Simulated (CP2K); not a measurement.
**A CP2K job on C2H4N+ (SMILES C#[N+]C)**

Wanted: energy and gradient of C2H4N+.

Program for the calculation: CP2K 2026.2.

6 further runs of the same task are left out: 1 that didn't finish, 5 set aside as unsound or not needed.

**1. The system as given**

C2H4N+ has 7 atoms, charge +1, and is taken as a singlet. As SMILES, `C#[N+]C`. The shape is that of a GFN2-xTB optimisation.

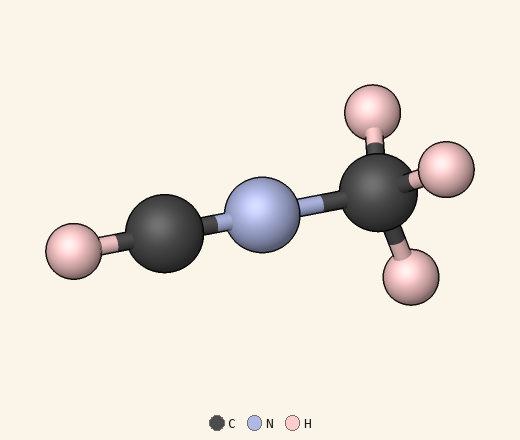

The structure, seen from a chosen angle (carbon dark grey, nitrogen light blue, hydrogen pink).

**2. The job**

The input, calc.inp:

```
&FORCE_EVAL
    METHOD QUICKSTEP
    &DFT
        CHARGE 1
        &QS
            METHOD MNDOD
            EPS_DEFAULT 1.0E-10
            &SE
                &COULOMB
                    CUTOFF [angstrom] 50
                    RC_RANGE [angstrom] 0
                &END
                &EXCHANGE
                    CUTOFF [angstrom] 50
                    RC_RANGE [angstrom] 0
                &END
            &END
        &END
        &POISSON
            PERIODIC NONE
            POISSON_SOLVER ANALYTIC
        &END
        &SCF
            SCF_GUESS ATOMIC
            EPS_SCF 1.0E-06
            MAX_SCF 50
            &OT
                MINIMIZER DIIS
                PRECONDITIONER FULL_ALL
            &END
            &OUTER_SCF
                EPS_SCF 1.0E-06
                MAX_SCF 8
            &END
        &PRINT
            &MOMENTS
                PERIODIC F
                REFERENCE COM
                MAX_MOMENT 1
            &END
            &MO_CUBES
                NLUMO 3
                NHOMO -1
                WRITE_CUBE F
            &END
            &HIRSHFELD OFF
            &END
        &END
    &END
    &SUBSYS
        &CELL
            ABC 14.1 11.7 11.7
            PERIODIC NONE
        &END
        &COORD
            SCALED T
            C    0.42888652   0.45386111   0.47178462
            N    0.50720071   0.47722863   0.47950855
            C    0.60030922   0.50513547   0.48868291
            H    0.35596099   0.43181838   0.46475812
            H    0.61821206   0.57071068   0.42552564
            H    0.61478298   0.53815940   0.57447436
            H    0.64403901   0.42928932   0.47356838
        &END
    &END
    # extra output
    &PRINT
        &FORCES ON
        &END
    &END
&END

&GLOBAL
    PROJECT calc
    RUN_TYPE ENERGY_FORCE
    PRINT_LEVEL MEDIUM
&END
```

On the command line:

```sh
$ OMP_NUM_THREADS=1 cp2k.psmp -i calc.inp > calc.out 2>&1
```

What it wrote:

```text
Possible matches for unknown subsection

 MOMENTS

   subsection MOMENTS in section %__ROOT__%FORCE_EVAL%DFT%ENERGY_CORRECTION%PRINT score:  110
   subsection MOMENTS in section %__ROOT__%FORCE_EVAL%DFT%REAL_TIME_PROPAGATION%PRINT score:  110
   subsection MOMENTS in section %__ROOT__%FORCE_EVAL%DFT%PRINT score:  110
   subsection MOMENTS_FT in section %__ROOT__%FORCE_EVAL%DFT%REAL_TIME_PROPAGATION%PRINT score:  107
   enum SILENT in section %__ROOT__%GLOBAL%PRINT for keyword _SECTION_PARAMETERS_ score:  106

 *******************************************************************************
 *   ___                                                                       *
 *  /   \                                                                      *
 * [ABORT]                                                                     *
 *  \___/               unknown subsection MOMENTS of section PRINT            *
 *    |                                                                        *
 *  O/|                                                                        *
 * /| |                                                                        *
 * / \                                               input/input_parsing.F:192 *
 *******************************************************************************

 ===== Routine Calling Stack =====

            6 section_vals_parse
            5 section_vals_parse
            4 section_vals_parse
            3 section_vals_parse
            2 section_vals_parse
            1 read_input

Program received signal SIGABRT: Process abort signal.

Backtrace for this error:
#0  0x416c0fdcf957 in ???
#1  0x416c30684cac in __pthread_kill_implementation
#2  0x416c3062bfb7 in raise
#3  0x416c30615d37 in abort
#4  0x416c104a2d83 in ???
#5  0x416c104a4297 in ???
#6  0x416c10613e77 in ???
#7  0x416c106138f7 in ???
#8  0x416c106138f7 in ???
#9  0x416c106138f7 in ???
#10  0x416c106138f7 in ???
#11  0x416c0fee9807 in ???
#12  0x416c10754e8b in ???
#13  0x416c10759d0b in ???
#14  0x416c0fe70db3 in ???
#15  0x416c0fe6ef13 in ???
#16  0x416c30616573 in __libc_start_call_main
#17  0x416c30616657 in __libc_start_main_impl
#18  0x416c0fe6f06f in ???
#19  0xffffffffffffffff in ???
```

Run time: 0.24 s. Hardware: 1 thread of Arm Neoverse V2, shared host.

**3. Reading the log**

The program refused the input.

The telling line is `\___/               unknown subsection MOMENTS of section PRINT`. Cause: a section of the input isn't closed.
